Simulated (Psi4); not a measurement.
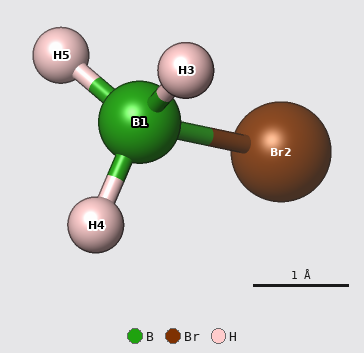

Fig. 1: The structure as given in the input (ball-and-stick view, seen at a tilt; atoms are numbered from 1 in the order of the input).

# Single-point calculation, with input and output: BH$_{3}$Br (charge −1)

System: BH$_{3}$Br, charge −1.
Method: FNO-CCSD(T)/cc-pV(D+d)Z, RHF (Psi4 1.11).

The geometry comes from this level: GFN2-xTB.

The input (input.in)
```
memory 1600 MB

molecule {
  -1 1
  B      0.105540    -0.047320     0.145720
  Br    -1.044180     0.467760    -1.441330
  H      1.234050    -0.217200    -0.260310
  H     -0.352540    -1.066680     0.613040
  H      0.057130     0.863440     0.942890
  symmetry c1
}

set {
  basis cc-pV(D+d)Z
  scf_type pk
  occ_tolerance 0.0001
  guess sap
  diis_max_vecs 20
  orbital_optimizer_package ooo
  maxiter 80
}

energy("fno-ccsd(t)")
```

Machine: 1 thread of Intel Xeon @ 2.50GHz (Skylake/Cascade Lake), 192 GiB of memory available, shared host.

Launched with:
```bash
psi4 input.in input.out -n 1
```

The program's output
```
Psi4 1.11 release

   => Loading Basis Set <=

    Name: CC-PV(D+D)Z
    Role: ORBITAL
    Keyword: BASIS

         ---------------------------------------------------------
                                   SCF
                              RHF Reference
                        1 Threads,   1525 MiB Core
         ---------------------------------------------------------

  ==> Geometry <==

    Molecular point group: c1
    Full point group: C1

    Geometry (in Angstrom), charge = -1, multiplicity = 1:

       Center              X                  Y                   Z               Mass
    ------------   -----------------  -----------------  -----------------  -----------------
         B            0.969403119218    -0.434299221569     1.338146036447    11.009305360000
         BR          -0.180316880782     0.080780778431    -0.248903963553    78.918337600000
         H            2.097913119218    -0.604179221569     0.932116036447     1.007825032230
         H            0.511323119218    -1.453659221569     1.805466036447     1.007825032230
         H            0.920993119218     0.476460778431     2.135316036447     1.007825032230

  Running in c1 symmetry.

  Rotational constants: A =      4.18021  B =      0.30580  C =      0.30580 [cm^-1]
  Rotational constants: A = 125319.58367  B =   9167.70842  C =   9167.57017 [MHz]
  Nuclear repulsion =   73.969301079071656

  Charge       = -1
  Multiplicity = 1
  Electrons    = 44
  Nalpha       = 22
  Nbeta        = 22

  ==> Algorithm <==

  SCF Algorithm Type is PK.
  DIIS enabled.
  MOM disabled.
  Fractional occupation disabled.
  Guess Type is SAP.
  Energy threshold   = 1.00e-08
  Density threshold  = 1.00e-08
  Integral threshold = 1.00e-12

  ==> Primary Basis <==

  Basis Set: CC-PV(D+D)Z
    Blend: CC-PV(D+D)Z
    Number of shells: 26
    Number of basis functions: 56
    Number of Cartesian functions: 59
    Spherical Harmonics?: true
    Max angular momentum: 2

  ==> Integral Setup <==

  Using in-core PK algorithm.
   Calculation information:
      Number of atoms:                   5
      Number of AO shells:              26
      Number of primitives:            127
      Number of atomic orbitals:        59
      Number of basis functions:        56

      Integral cutoff                 1.00e-12
      Number of threads:                 1

  Performing in-core PK
  Using 2548812 doubles for integral storage.
  We computed 61771 shell quartets total.
  Whereas there are 61776 unique shell quartets.

  ==> DiskJK: Disk-Based J/K Matrices <==

    J tasked:                  Yes
    K tasked:                  Yes
    wK tasked:                  No
    Memory [MiB]:             1144
    Schwarz Cutoff:          1E-12

  Minimum eigenvalue in the overlap matrix is 7.9146405444E-03.
  Reciprocal condition number of the overlap matrix is 1.7937275966E-03.
    Using symmetric orthogonalization.

  ==> Pre-Iterations <==

  ==> SAP guess <==

   => Molecular Quadrature <=

    Radial Scheme          =       TREUTLER
    Pruning Scheme         =           NONE
    Nuclear Scheme         =       TREUTLER

    Blocking Scheme        =         OCTREE
    BS radius alpha        =              1
    Pruning alpha          =              1
    Radial Points          =             75
    Spherical Points       =            302
    Total Points           =         107760
    Total Blocks           =            858
    Max Points             =            256
    Max Functions          =             56
    Weights Tolerance      =       1.00E-15

   -------------------------------------------------------
    Irrep   Nso     Nmo     Nalpha   Nbeta   Ndocc  Nsocc
   -------------------------------------------------------
     A         56      56      22      22      22       0
   -------------------------------------------------------
    Total      56      56      22      22      22       0
   -------------------------------------------------------

  ==> Iterations <==

                        Total Energy        Delta E     RMS |[F,P]|

   @RHF iter   1: -2597.31061431499938   -2.59731e+03   2.67046e-02 ODA
   @RHF iter   2: -2598.43206243391796   -1.12145e+00   1.40171e-02 EDIIS+DIIS
   @RHF iter   3: -2598.85346746306050   -4.21405e-01   1.34611e-03 ADIIS+DIIS
   @RHF iter   4: -2598.85894183949813   -5.47438e-03   3.13056e-04 ADIIS+DIIS
   @RHF iter   5: -2598.85925496809750   -3.13129e-04   6.16420e-05 ADIIS+DIIS
   @RHF iter   6: -2598.85926861037524   -1.36423e-05   1.36846e-05 DIIS
   @RHF iter   7: -2598.85926928055324   -6.70178e-07   3.98353e-06 DIIS
   @RHF iter   8: -2598.85926935532689   -7.47737e-08   9.18888e-07 DIIS
   @RHF iter   9: -2598.85926935961425   -4.28736e-09   2.44657e-07 DIIS
   @RHF iter  10: -2598.85926935993803   -3.23780e-10   9.08744e-08 DIIS
   @RHF iter  11: -2598.85926935996122   -2.31921e-11   1.96459e-08 DIIS
   @RHF iter  12: -2598.85926935997077   -9.54969e-12   4.11896e-09 Converged
  Energy and wave function converged.

  ==> Post-Iterations <==

    Orbital Energies [Eh]
    ---------------------

    Doubly Occupied:

       1A   -489.817103     2A    -64.953399     3A    -58.309923
       4A    -58.309463     5A    -58.309463     6A     -9.600604
       7A     -7.361826     8A     -7.211045     9A     -7.206969
      10A     -7.206969    11A     -2.946718    12A     -2.944695
      13A     -2.944695    14A     -2.940164    15A     -2.940164
      16A     -0.766544    17A     -0.469400    18A     -0.262058
      19A     -0.262018    20A     -0.224240    21A     -0.161254
      22A     -0.161245

    Virtual:

      23A      0.406226    24A      0.446610    25A      0.466301
      26A      0.466324    27A      0.634924    28A      0.634940
      29A      0.645370    30A      0.834018    31A      0.881976
      32A      0.881984    33A      0.951019    34A      0.977128
      35A      0.977134    36A      1.018297    37A      1.018311
      38A      1.035854    39A      1.035895    40A      1.092478
      41A      1.180576    42A      1.334155    43A      1.334164
      44A      1.500659    45A      1.703989    46A      1.737626
      47A      1.737785    48A      1.836782    49A      2.084702
      50A      2.084796    51A      2.212907    52A      2.520097
      53A      2.520291    54A      2.740269    55A      2.740344
      56A      2.813374

    Final Occupation by Irrep:
              A
    DOCC [    22 ]
    NA   [    22 ]
    NB   [    22 ]

  @RHF Final Energy: -2598.85926935996940

   => Energetics <=

    Nuclear Repulsion Energy =             73.9693010790716556
    One-Electron Energy =               -3775.0372207870404964
    Two-Electron Energy =                1102.2086503479995372
    Total Energy =                      -2598.8592693599694030

Computation Completed

Properties will be evaluated at   0.000000,   0.000000,   0.000000 [a0]

Properties computed using the SCF density matrix

 Multipole Moments:

 ------------------------------------------------------------------------------------
     Multipole            Electronic (a.u.)      Nuclear  (a.u.)        Total (a.u.)
 ------------------------------------------------------------------------------------

 L = 1.  Multiply by 2.5417464519 to convert [e a0] to [Debye]
 Dipole X            :         -4.8450449            3.9044654           -0.9405795
 Dipole Y            :          2.1703650           -1.7490295            0.4213356
 Dipole Z            :         -6.6878135            5.3894792           -1.2983343
 Magnitude           :                                                    1.6576747

 ------------------------------------------------------------------------------------

	total time  =         10 seconds =       0.17 minutes
 MINTS: Wrapper to libmints.

   Calculation information:
      Number of threads:                 1
      Number of atoms:                   5
      Number of AO shells:              26
      Number of SO shells:              26
      Number of primitives:            127
      Number of atomic orbitals:        59
      Number of basis functions:        56

      Number of irreps:                  1
      Integral cutoff                 1.00e-12
      Number of functions per irrep: [  56 ]

 OEINTS: Overlap, kinetic, potential, dipole, and quadrupole integrals
         stored in file 35.

      Computing two-electron integrals...done
      Computed 1205104 non-zero two-electron integrals.
        Stored in file 33.

        *******************************************************
        *                                                     *
        *               Frozen Natural Orbitals               *
        *                                                     *
        *******************************************************

        ==> Transform (OV|OV) integrals <==

	Presorting SO-basis two-electron integrals.
	Sorting File: SO Ints (nn|nn) nbuckets = 1
	Constructing frozen core operators
	Starting first half-transformation.
	Sorting half-transformed integrals.
	First half integral transformation complete.
	Starting second half-transformation.
	Two-electron integral transformation complete.

        ==> Build MP2 amplitudes, OPDM, and NOs <==

        OS MP2 correlation energy:            -0.196554304036
        SS MP2 correlation energy:            -0.062435290359
        MP2 correlation energy:               -0.258989594395
      * MP2 total energy:                  -2599.118258954365

        Cutoff for significant NO occupancy: 1.000e-04

        No. virtuals per irrep (original):  [  34 ]
        No. virtuals per irrep (truncated): [  34 ]

        Retaining 34 of 34 virtual orbitals.

	total time  =          0 seconds =       0.00 minutes

        ==> Transform all two-electron integrals <==

	Presorting SO-basis two-electron integrals.
	Sorting File: SO Ints (nn|nn) nbuckets = 1
	Constructing frozen core operators
	Starting first half-transformation.
	Sorting half-transformed integrals.
	First half integral transformation complete.
	Starting second half-transformation.
	Two-electron integral transformation complete.

	total time  =          1 seconds =       0.02 minutes

        **********************************************************
        *                                                        *
        *                   CCSD Integral Sort                   *
        *                                                        *
        **********************************************************

        CC integral sort will use                     19.79 mb

        Number of (ab|cd) temporary files:                2
        Number of (ab|ci) temporary files:                3
        Starting temporary file number:                 270

        Initial sort........done.

        Sort (IJ|KL)........done.
        Sort (IJ|KA) 1/2....done.
        Sort (IJ|KA) 2/2....done.
        Sort (IA|JB)........done.
        Sort (IJ|AB)........done.
        Sort (IA|BC) 1/3....done.
        Sort (IA|BC) 2/3....done.
        Sort (IA|BC) 3/3....done.
        Sort (AB|CD) 1/2....done.
        Sort (AB|CD) 2/2....done.

	total time  =          0 seconds =       0.00 minutes

        *****************************************************
        *                                                   *
        *                       CCSD                        *
        *                                                   *
        *****************************************************

  ==> Input parameters <==

        Freeze core orbitals?                  no
        Use frozen natural orbitals?          yes
        r_convergence:                  1.000e-07
        e_convergence:                  1.000e-06
        Number of DIIS vectors:                20
        Number of frozen core orbitals:         0
        Number of active occupied orbitals:    22
        Number of active virtual orbitals:     34
        Number of frozen virtual orbitals:      0

  ==> Memory <==

        available memory =                           1525.88 mb
        minimum memory requirements for CCSD =         12.85 mb
        (T) algorithm:                                 11.71 mb (low-memory)
        memory requirements for CCSD(T) =              11.71 mb

  ==> Define tiling <==

        v(ab,cd) diagrams will be evaluated in   1 blocks.
        v(ab,ci) diagrams will be evaluated in   1 blocks over ov2.
        v(ab,ci) diagrams will be evaluated in   1 blocks over ov.

  Allocate cpu memory (    19.44 mb).....done.
  Initialize cpu memory..................done.

  ==> MP4(SDQ) <==

        1st-order doubles amplitudes...............done.
        MP2 energy.................................done.
        MP3 energy.................................done.
        2nd-order singles and doubles amplitudes...done.
        MP4(SD)....................................done.
        MP4(Q).....................................done.

  Begin singles and doubles coupled cluster iterations

   Iter  DIIS          Energy       d(Energy)          |d(T)|     time
      0   0 1   -0.2854614933   -0.2854614933    0.0121057039        0
      1   1 1   -0.2865044783   -0.0010429850    0.0048108483        1
      2   2 1   -0.2871596459   -0.0006551675    0.0020361766        0
      3   3 1   -0.2871365471    0.0000230988    0.0003449399        0
      4   4 1   -0.2871236131    0.0000129340    0.0001270567        1
      5   5 1   -0.2871253939   -0.0000017808    0.0000229985        0
      6   6 1   -0.2871255103   -0.0000001164    0.0000056308        1
      7   7 1   -0.2871254940    0.0000000163    0.0000013932        0
      8   8 1   -0.2871254741    0.0000000199    0.0000003437        0
      9   9 1   -0.2871254725    0.0000000015    0.0000000893        1

  CCSD iterations converged!

        T1 diagnostic:                         0.004464774998
        D1 diagnostic:                         0.022775155344

        OS MP2 FNO correction:                -0.000000000000
        SS MP2 FNO correction:                 0.000000000000
        MP2 FNO correction:                   -0.000000000000

        OS MP2 correlation energy:            -0.196554304036
        SS MP2 correlation energy:            -0.062435290359
        MP2 correlation energy:               -0.258989594395
      * MP2 total energy:                  -2599.118258954365

        OS MP2.5 correlation energy:          -0.209150721433
        SS MP2.5 correlation energy:          -0.062116315639
        MP2.5 correlation energy:             -0.271267037071
      * MP2.5 total energy:                -2599.130536397041

        OS MP3 correlation energy:            -0.221747138830
        SS MP3 correlation energy:            -0.061797340918
        MP3 correlation energy:               -0.283544479748
      * MP3 total energy:                  -2599.142813839717

        OS MP4(SDQ) correlation energy:       -0.226232337032
        SS MP4(SDQ) correlation energy:       -0.058116653391
        MP4(SDQ) correlation energy:          -0.286964218102
      * MP4(SDQ) total energy:             -2599.146233578072

        OS CCSD correlation energy:           -0.227027795548
        SS CCSD correlation energy:           -0.060097676990
        CCSD correlation energy:              -0.287125472537
      * CCSD total energy:                 -2599.146394832507

  Total time for CCSD iterations:        2.85 s (user)
                                         0.88 s (system)
                                            4 s (total)

  Time per iteration:                    0.28 s (user)
                                         0.09 s (system)
                                         0.44 s (total)

	total time  =          5 seconds =       0.08 minutes

        ==> Resort (ov|vv) integrals for low-memory (T) computation <==

        *******************************************************
        *                                                     *
        *                      CCSD(T)                        *
        *                                                     *
        *******************************************************

        Using low-memory algorithm.

        num_threads:                      1
        available memory:        1525.88 mb
        memory requirements:       11.71 mb

        Number of abc combinations: 7140

        Computing (T) correction...

        % complete  total time
              10.0         0 s
              20.0         1 s
              30.0         1 s
              40.0         1 s
              50.0         2 s
              60.0         2 s
              70.0         2 s
              80.0         3 s
              90.0         3 s

        (T) energy                            -0.005955305162

        CCSD(T) correlation energy            -0.293080777699
      * CCSD(T) total energy               -2599.152350137668

	total time  =          3 seconds =       0.05 minutes

    Psi4 run time: 0:00:24.71
```

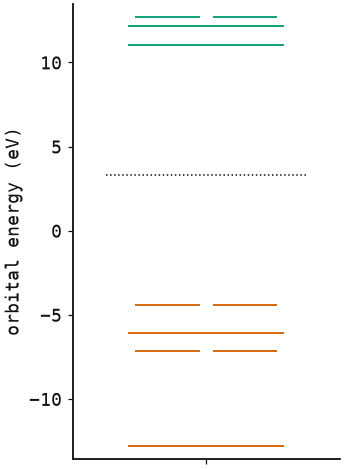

Fig. 2: Orbital energies near the frontier (SCF reference); the dotted line parts filled from empty levels, and levels within 0.02 eV of each other stand side by side. Highest filled −4.39 eV, lowest empty 11.05 eV, 15.44 eV apart.

Summary

```tsv
quantity	value
outcome	converged
total energy	−2599.152350 hartree
SCF energy	−2598.859269 hartree
MP2 energy	−2599.118259 hartree
CCSD energy	−2599.146395 hartree
correlation energy	−0.293081 hartree
(T) correction	−0.005955 hartree
basis functions	56
T1 diagnostic	0.004
HOMO of the SCF reference	−4.39 eV
LUMO of the SCF reference	11.05 eV
wall time	26 s
peak memory	0.39 GiB
```

Remarks

Settings chosen away from the usual ones: guess set to sap; diis_max_vecs set to 20; orbital_optimizer_package set to ooo.
